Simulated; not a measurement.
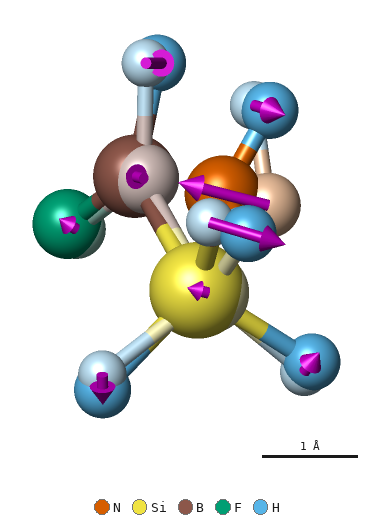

This is a relaxation of BSiNH$_{5}$F. The starting structure is drawn faded, the final one solid; purple arrows show the displacements, magnified 2 times. The two geometries are superimposed by the best rigid fit.

Style: ball-and-stick. Shown from a free direction.

The run was meant to prepare an end point of a later path (inversion) calculation, from a guessed geometry; whether the relaxed structure still is that end point isn't judged here.

The calculation used RKS B3LYP/def2-SVP. Settings: no spin polarisation; force threshold 0.015 eV/Å; at most 40 steps.

**What did the optimiser do to the structure, and how much energy did it gain?**

The atom that moves furthest after the best rigid fit is the N atom (0.50 Å). Largest moves by element: N 0.50 Å, H 0.43 Å, B 0.17 Å, F 0.12 Å, Si 0.12 Å. Near-neighbour distances that change, for instance: B–F 1.496 → 1.326 Å, B–Si 1.919 → 2.039 Å, H–Si 1.431 → 1.509 Å, H–N 1.087 → 1.016 Å. Among the angles between lasting bonds that change: Si–N–H 109.0° → 119.9°, Si–N–H 110.0° → 118.5°, H–N–H 102.7° → 109.9°. Among other motions, groups turn about B–Si by about 20°. After 14 accepted moves (16 points after the start) the energy has fallen by 88.6 kJ/mol. The largest force component goes from 3.5 to 0.0047 eV/Å. The line search rejected the trial steps at points 2, 11 of the run, counted from 0. Cost: 74 s on 1 thread of Intel(R) Xeon(R) Processor @ 2.70GHz, on a shared host, peak memory 0.17 GiB.
